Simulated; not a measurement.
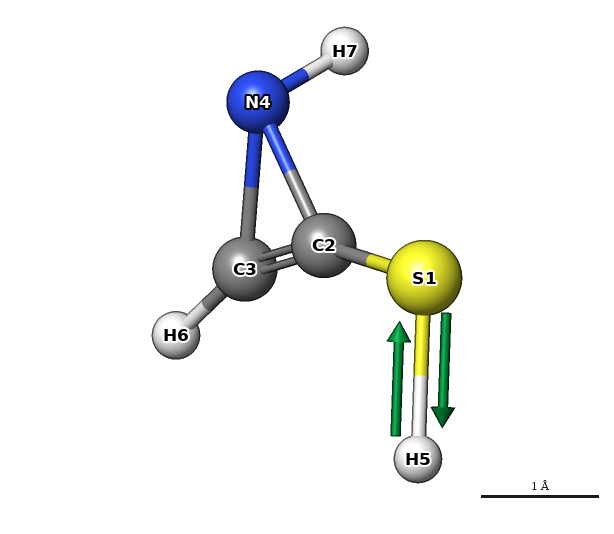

Arrows show the forces on the atoms, 0.3 Å of arrow for 1 eV/Å; forces under a tenth of the largest aren't drawn. Level of theory: PBE0-D4/def2-TZVP.

> Along which bond is the force strongest?

S1–H5, now 1.564 Å: the forces pull its atoms together, so a first step downhill shortens it.

List the force components in the frame of the picture (x right, y up, z towards the viewer), in eV/Å.

```
atom     Fx     Fy     Fz
  S1  −0.12  −3.33  −0.15
  C2   0.00   0.00   0.00
  C3   0.00   0.00   0.00
  N4   0.00   0.00   0.00
  H5   0.12   3.33   0.15
  H6   0.00   0.00   0.00
  H7   0.00   0.00   0.00
```

Time and hardware: the run behind this (7 atoms in its input) took 13 s (wall time) on 2 threads (processor not recorded). The program was a development build.
